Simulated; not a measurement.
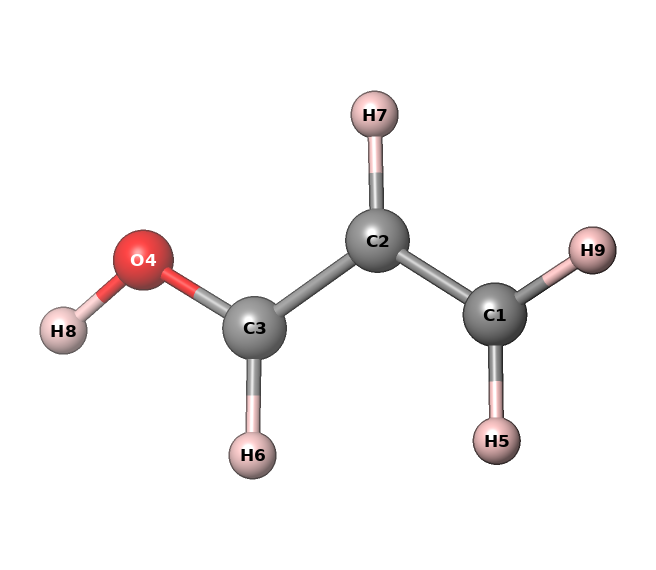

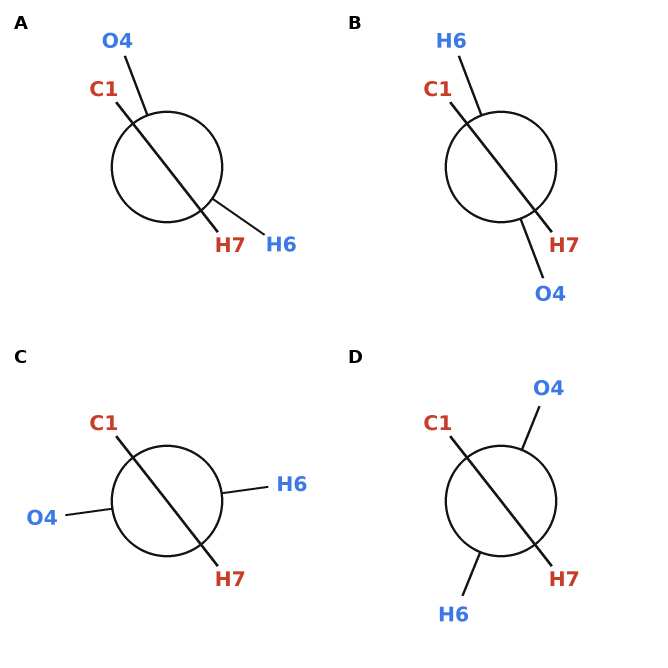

Depth is shown by fading: the farther an atom, the more it takes the colour of the background. Bonds that would overlap in a projection are set slightly apart. The species has charge +1 and is a spin singlet. The computed structure is the end point of a PBE-D4/def2-SVP optimisation. No frequency run is at hand to confirm it as a minimum.

Q: Which Newman projection shows the view along C2–C3, with C2 in front?

A: B. The torsion angle C1–C2–C3–O4 is 180°, antiperiplanar (anti).

Cost: the run behind this (9 atoms in its input) took 34 s (wall time) on 2 threads of Arm Neoverse V2. The host was shared, so the time is rough. The program was a development build.
